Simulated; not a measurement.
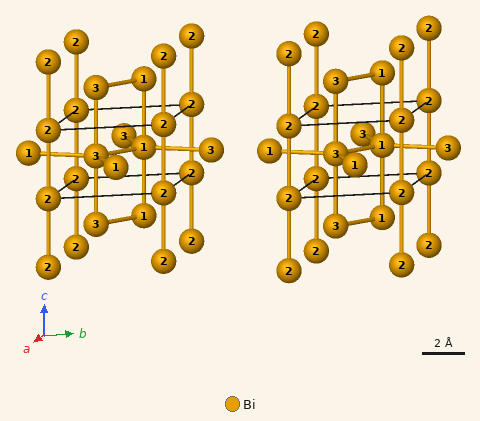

Two geometries of solid Bi (built on the Hg_191 type) (coarse preliminary run), drawn at one scale. One is the start of a relaxation, the other its converged end. Style: ball-and-stick. Shown: the cell of the calculation, slightly off an axis.

Level of theory: DFT PBE, scalar-relativistic, plane waves, PAW. Settings: plane-wave cutoff 420 eV; k-point mesh 6 × 6 × 6; occupations gaussian; smearing width 0.1 eV; no spin polarisation; cell and atoms relaxed; force threshold 0.04 eV/Å; at most 70 steps.

Which geometry has the lower energy?

The left one is the relaxed one. Case: Hg type (P6/mmm, No. 191). The atoms keep their places relative to the cell (all moves are under 0.005 Å). Cell: a = b 5.619 → 5.751 Å (+2.4 %), c 3.510 → 3.320 Å (−5.4 %). Volume −0.9 %. Some distances before and after: Bi1–Bi1 3.510 → 3.320 Å, Bi1–Bi3 3.244 → 3.320 Å. The space group stays P6/mmm (No. 191). The energy falls by 24.6 meV per atom in 3 accepted moves (5 points after the start). All forces vanish by symmetry, so only the cell relaxes. The pressure goes from −0.10 to 0.24 GPa. The line search rejected the trial step at point 2 of the run. The SCF was repeated once at an unchanged geometry on a basis and grid sized afresh for the cell, which shifted the energy by 0.1 meV per atom at most.

The PBE cell relaxation behind this (3 atoms in its input) needed 32 s of wall time on one thread (processor not recorded). The program was a development build.
